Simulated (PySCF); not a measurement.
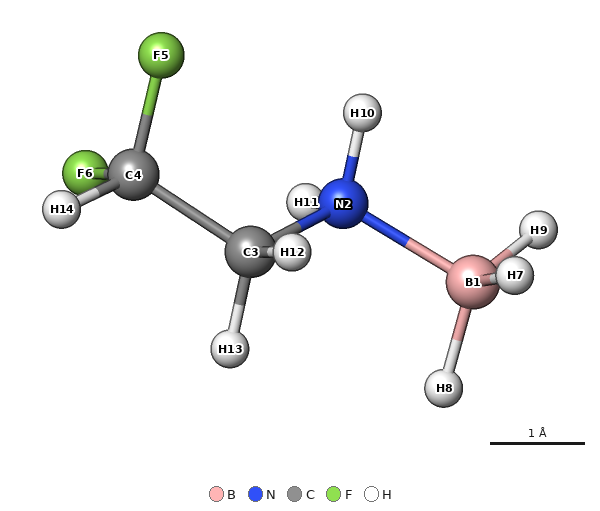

Fig. 1: The input geometry (ball-and-stick view, seen at a tilt; atoms are numbered from 1 in the order of the input). Bond lengths as drawn: B–H 1.22 to 1.23 Å, B–N 1.63 Å, C–C 1.51 Å, C–F 1.35 Å, C–H 1.10 Å, C–N 1.46 Å and H–N 1.02 Å.

**C$_{2}$H$_{8}$BF$_{2}$N: NMR shielding calculation**

C$_{2}$H$_{8}$BF$_{2}$N, computed with GIAO WP04/pcSseg-1 NMR shielding, non-relativistic, gas phase (PySCF 2.14.0).

The geometry comes from this level: PBE0-D3(BJ)/def2-SVP. Figures and captions count atoms from 1; the log counts them from 0 in places.

The input:
```
{"job": {"kind": "nmr", "xc": "WP04", "basis": "pcSseg-1", "pop": false}, "charge": 0, "multiplicity": 1}
B      1.982819     0.326656     0.101196
N      0.370615     0.522341     0.235021
C     -0.413106    -0.599865    -0.274806
C     -1.891997    -0.358149    -0.112637
F     -2.176973    -0.173748     1.198474
F     -2.236512     0.779567    -0.762733
H      2.242972    -0.677863     0.754242
H      2.195589     0.188098    -1.098199
H      2.475408     1.346044     0.565184
H      0.137215     0.676744     1.218461
H      0.097053     1.375561    -0.257458
H     -0.112907    -1.507415     0.266922
H     -0.163151    -0.746835    -1.334569
H     -2.510424    -1.186542    -0.497412
```

The first line tells a small driver script what to run in PySCF; the rest is the geometry in Å.

Run on 1 CPU thread, shared host.

Run as:
```bash
OMP_NUM_THREADS=1 python <driver script> task.json out
```

Log:
```
coarse grid: 11456 points
cycle   1  E = -367.5492514222  dE =  5.084e-01  |g| = 1.077e+00  |ddm| = 3.051e+00
cycle   2  E = -367.3199250647  dE =  2.293e-01  |g| = 1.654e+00  |ddm| = 1.550e+00
cycle   3  E = -367.7381032883  dE = -4.182e-01  |g| = 1.362e-01  |ddm| = 9.438e-01
cycle   4  E = -367.7422263940  dE = -4.123e-03  |g| = 3.949e-02  |ddm| = 1.392e-01
cycle   5  E = -367.7426387714  dE = -4.124e-04  |g| = 9.072e-03  |ddm| = 3.935e-02
cycle   6  E = -367.7426563229  dE = -1.755e-05  |g| = 3.221e-03  |ddm| = 8.593e-03
cycle   7  E = -367.7426584925  dE = -2.170e-06  |g| = 4.893e-04  |ddm| = 2.205e-03
final grid: 110800 points
cycle   8  E = -367.8051999376  dE = -8.120e-05  |g| = 8.142e-03  |ddm| = 2.639e-02
cycle   9  E = -367.8051864195  dE =  1.352e-05  |g| = 1.217e-02  |ddm| = 1.239e-02
cycle  10  E = -367.8052134260  dE = -2.701e-05  |g| = 9.503e-04  |ddm| = 7.097e-03
cycle  11  E = -367.8052135909  dE = -1.649e-07  |g| = 2.603e-04  |ddm| = 8.312e-04
cycle  12  E = -367.8052136033  dE = -1.246e-08  |g| = 7.025e-05  |ddm| = 1.972e-04
cycle  13  E = -367.8052136043  dE = -9.461e-10  |g| = 2.456e-05  |ddm| = 5.711e-05
```

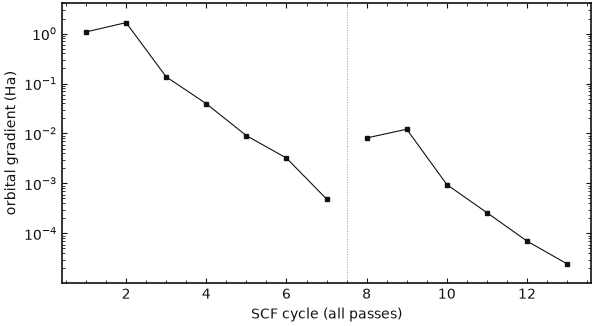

Fig. 2: Convergence of the self-consistent field: orbital gradient against the SCF cycle. The dotted line marks the change from a coarse to the final integration grid. The first 7 cycles use a coarse grid, the final grid takes over at cycle 8, and the field converges after 13 cycles in all.

```
converged SCF energy = -367.8052136043

GIAO shielding tensors (ppm)
atom      isotropic    diamagn.    paramagn.     s11        s22        s33       span
  0 B      113.548     187.258     -73.710    100.096    101.229    139.320     39.224
  1 N      205.965     322.119    -116.155    195.575    210.292    212.027     16.451
  2 C      119.265     250.273    -131.008    102.363    112.121    143.311     40.949
  3 C       52.797     240.217    -187.420     32.204     53.007     73.180     40.976
  4 F      318.046     476.576    -158.530    199.979    342.386    411.773    211.794
  5 F      318.187     476.630    -158.443    200.427    342.503    411.630    211.203
  6 H       29.999      30.301      -0.302     27.360     28.235     34.402      7.042
  7 H       30.001      30.296      -0.295     27.367     28.234     34.401      7.034
  8 H       29.701      29.472       0.229     27.016     27.939     34.148      7.132
  9 H       28.425      32.921      -4.496     21.135     27.487     36.653     15.519
 10 H       28.426      32.910      -4.485     21.119     27.484     36.674     15.555
 11 H       28.652      31.090      -2.438     25.084     28.163     32.709      7.624
 12 H       28.654      31.092      -2.438     25.085     28.147     32.730      7.644
 13 H       25.775      26.334      -0.559     23.203     24.521     29.602      6.399
```

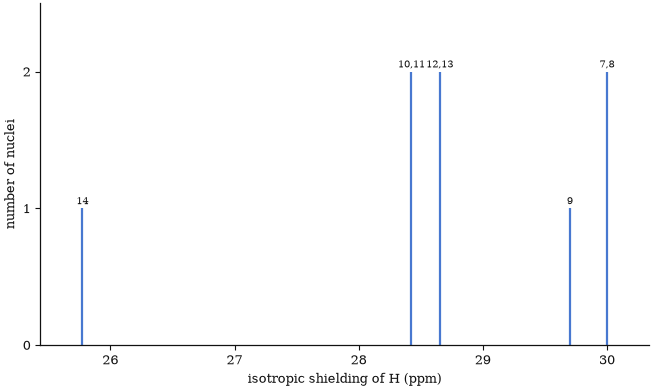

Fig. 3: Isotropic shieldings of the hydrogen nuclei in this fixed geometry, labelled by atom number; shielding grows to the right, so chemical shift grows to the left. The least shielded is H14 (25.8 ppm), the most shielded H8 (30.0 ppm).

Key numbers:

| quantity | value |
| --- | --- |
| outcome | converged |
| total energy | −367.805214 hartree |
| HOMO | −8.99 eV |
| LUMO | −1.04 eV |
| dipole moment | 4.65 D |
| isotropic shielding, B | 113.5 ppm |
| isotropic shielding, N | 206.0 ppm |
| isotropic shielding, C | 52.8 to 119.3 ppm |
| isotropic shielding, F | 318.0 to 318.2 ppm |
| isotropic shielding, H | 25.8 to 30.0 ppm |
| wall time | 9.7 s |
| peak memory | 0.76 GiB |

Hardware used: one thread of Arm Neoverse V2. The machine was shared with other jobs.
